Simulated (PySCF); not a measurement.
## Atomic calculation for Pt²⁺

- system: Pt²⁺, configuration 1s2 2s2 2p6 3s2 3p6 3d10 4s2 4p6 4d10 4f14 5s2 5p6 5d7 6p1, multiplicity 5.
- method: unrestricted PBE, ANO-RCC-VTZP, spin-free X2C-1e, Gaussian nucleus (PySCF)

### Input file
```python
from pyscf import gto, scf, dft, mp, cc
import basis_set_exchange as bse
mol = gto.M(atom="Pt 0 0 0", charge=2, spin=4, symmetry="D2h",
            basis=gto.basis.parse(bse.get_basis("ANO-RCC-VTZP", elements=["Pt"], fmt="nwchem")),
            nucmod="G")
mf = dft.UKS(mol, xc="PBE").sfx2c1e()
mf.irrep_nelec = {'Ag': (11, 10), 'B1g': (3, 3), 'B2g': (3, 2), 'B3g': (3, 2), 'Au': (1, 1), 'B1u': (6, 6), 'B2u': (7, 6), 'B3u': (6, 6)}
mf.kernel()
```

The script is an equivalent of what the driver set up; the driver started from orbitals of its own, so the log can be shorter than this script's would be, and it computed the properties (radii, ⟨L²⟩, response) afterwards. It held the occupations shell by shell, which the script's counts by irreducible representation don't always enforce.

Hardware: 1 CPU thread, shared host.

### The program's output (extracts)
```
damping factor = 0
level_shift factor = 0
DIIS = <class 'pyscf.scf.diis.CDIIS'>
diis_start_cycle = 1
diis_space = 10
diis_damp = 0
SCF conv_tol = 1e-09
SCF conv_tol_grad = None
number electrons alpha = 40  beta = 36
XC functionals = PBE
    J. P. Perdew, K. Burke, and M. Ernzerhof.,  Phys. Rev. Lett. 77, 3865 (1996)
    J. P. Perdew, K. Burke, and M. Ernzerhof.,  Phys. Rev. Lett. 78, 1396 (1997)
    J. P. Perdew, K. Burke, and M. Ernzerhof.,  Phys. Rev. Lett. 77, 3865 (1996)
    J. P. Perdew, K. Burke, and M. Ernzerhof.,  Phys. Rev. Lett. 78, 1396 (1997)
cycle= 1 E= -18413.7992525345  delta_E= -0.0212  |g|= 0.283  |ddm|= 0.354
cycle= 2 E= -18413.7982444834  delta_E= 0.00101  |g|= 0.286  |ddm|= 0.141
cycle= 3 E= -18413.8060091842  delta_E= -0.00776  |g|= 0.0183  |ddm|= 0.0928
cycle= 4 E= -18413.8060820838  delta_E= -7.29e-05  |g|= 0.00392  |ddm|= 0.0205
cycle= 5 E= -18413.8060877846  delta_E= -5.7e-06  |g|= 0.000791  |ddm|= 0.00428
cycle= 6 E= -18413.8060891503  delta_E= -1.37e-06  |g|= 0.000623  |ddm|= 0.0074
cycle= 7 E= -18413.8060892927  delta_E= -1.42e-07  |g|= 3.66e-05  |ddm|= 0.000902
cycle= 8 E= -18413.8060892936  delta_E= -9.5e-10  |g|= 6.25e-06  |ddm|= 0.000109
converged SCF energy = -18413.8060892936  <S^2> = 6.0008969  2S+1 = 5.0003587
```

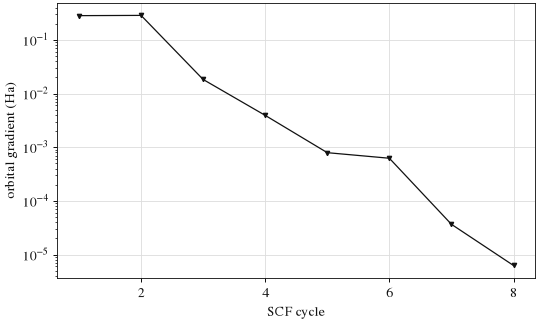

Fig. 1: Convergence: orbital gradient against the SCF cycle. The residual falls almost steadily, with no more than small rises or pauses. It goes from 0.28 to 6.3×10⁻⁶ in 8 steps.

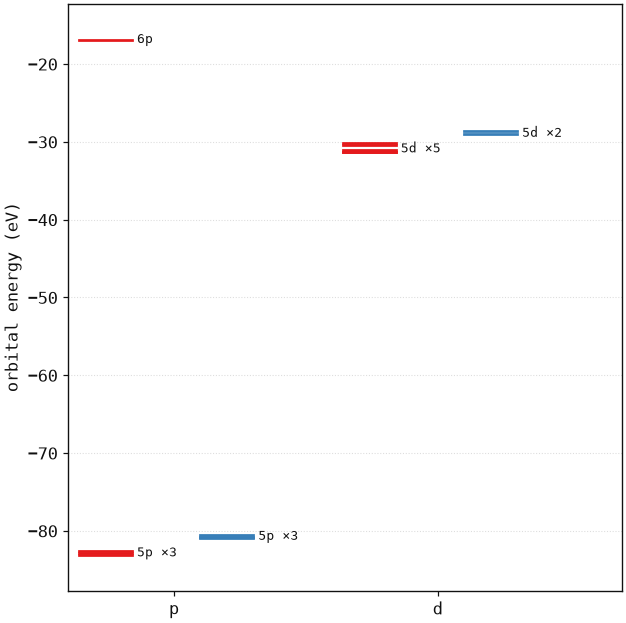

Fig. 2: Orbital energies of the mean field, from the top down to −83.1 eV, by angular momentum, α spin at the left of each column and β at the right; ×n counts the orbitals under one label. Empty levels that the record names by l alone aren't drawn. The highest filled orbital is 6p α at −16.9 eV, the lowest empty one d β at −28.2 eV.

### Summary

| quantity | value |
| --- | --- |
| outcome | converged |
| total energy | −18413.8061 hartree |
| ⟨S²⟩ | 6.001 |
| ⟨L²⟩ | 13.59 |
| SCF iterations | 8 |
| CPU time | 4.3 s (integrals apart) |

### Remarks

The driver held the occupations shell by shell, and empty s levels lie below the filled 6p. This is not the ground configuration of the species. ⟨L²⟩ departs from that of the intended term, so the determinant mixes terms.
